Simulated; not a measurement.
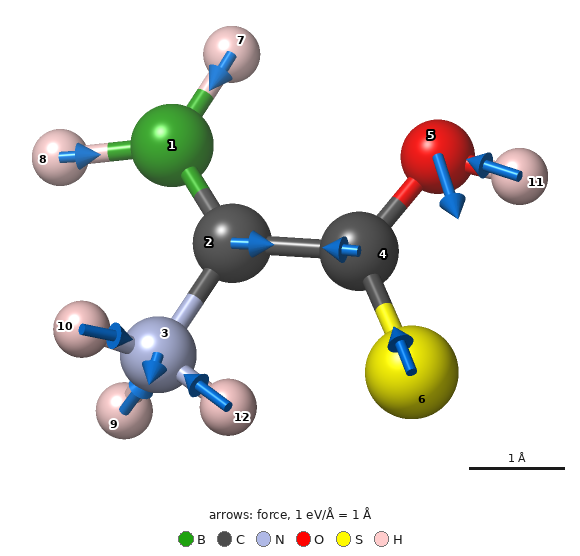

Starting geometry of C₂H₆BNOS with the computed forces as blue arrows. A ball-and-stick model, seen at a tilt.

The start comes from PBE-D4/def2-SVP.

The calculation used an electronic-structure code, RKS PBE0-D4/def2-TZVP. Settings: force threshold 0.005 eV/Å; at most 150 steps.

### What follows when this structure is relaxed?

It isn't relaxed: the largest force vector, on O5, is 0.85 eV/Å. The final displacements follow the starting forces only in part (cosine between the two patterns 0.60). The energy falls by 6.30 kJ/mol in 8 accepted moves (9 points after the start). The largest force component goes from 0.61 to 0.0019 eV/Å. The line search rejected the trial step at point 5 of the run, counted from 0. The largest moves after the best rigid fit, 0.047 Å, are those of H8 and H12. By element the largest moves are H 0.047 Å, B 0.028 Å, O 0.025 Å, S 0.025 Å, C 0.015 Å, N 0.006 Å. Some distances before and after: S6–H12 2.009 → 2.061 Å, N3–H12 1.096 → 1.061 Å, B1–H7 1.213 → 1.192 Å, C2–C4 1.427 → 1.406 Å. The run took 41 s on 4 threads of Arm Neoverse V2, on a shared host.
